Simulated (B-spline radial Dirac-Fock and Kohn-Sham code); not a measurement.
The ion Am⁸⁷⁺ ([He] 2s2 2p4). Level of theory: Dirac–Fock ΔSCF (average of configuration, Fermi nucleus, Breit and QED terms, no correlation); calculated with a B-spline radial code. Open shells are averaged over j.

Predict the main features of the following plot. Bars give the relaxation, Breit and QED contributions (eV) to the binding energies of the deepest subshells, counted from the Koopmans value, on an axis that is logarithmic beyond ±1 eV.

For 1s (bound by 135.58 keV) relaxation contributes −21.9 eV, the Breit interaction −476 eV and QED −290 eV, so Breit is the largest correction there. For 2p the three are −2.72 eV, −60 eV and −7.6 eV. Relaxation is largest in size for 1s.

The result:

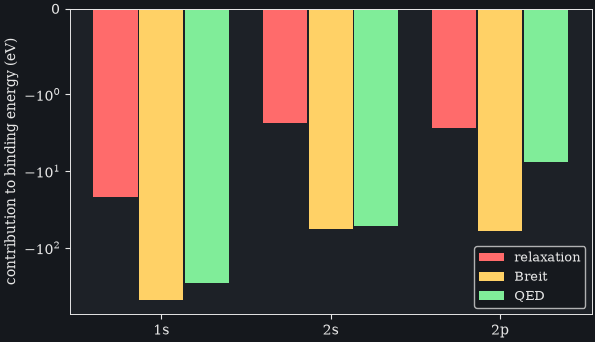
